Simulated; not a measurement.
# Work function of Ta(100) under Te

RPBE in the unnamed code; the work function is that of the covered face.

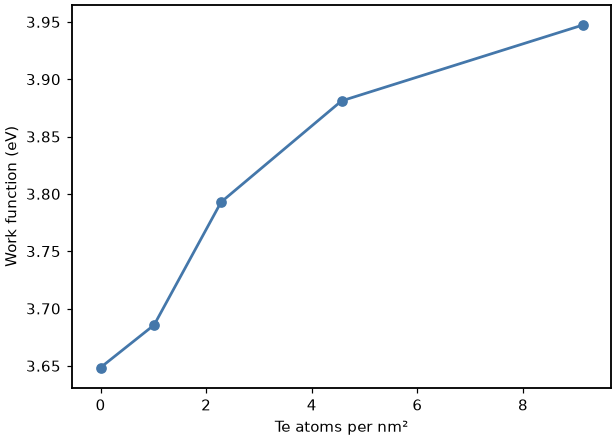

The clean face has 3.65 eV. With Te the work function rises to 3.95 eV at 9.1 per nm², the densest layer that was run. Te was placed in hollows in every run. Whether layers this dense form on the real surface, or with other sites, isn't tested.

| Te per nm² | work function (eV) |
| --- | --- |
| 0.00 | 3.65 |
| 1.01 | 3.69 |
| 2.28 | 3.79 |
| 4.56 | 3.88 |
| 9.13 | 3.95 |

Values given without a source come from calculations.

Measured cost of this study's runs, whether or not they are used above (unnamed code, RPBE, cutoff 420 eV), all on 4 threads of Arm Neoverse V2, shared host:

| run | formula | atoms | k-mesh | wall time |
| --- | --- | --- | --- | --- |
| relaxation of atoms | Ta | 5 | 9×9×1 | 12 s |
| relaxation of atoms | Ta45Te | 46 | 3×3×1 | 19 min |
| relaxation of atoms and DOS | Ta20Te | 21 | 5×5×1 | 4.9 min |
| relaxation of atoms and DOS | Ta10Te | 22 | 5×5×1 | 4.1 min |
| relaxation of atoms | Ta5Te | 6 | 9×9×1 | 34 s |
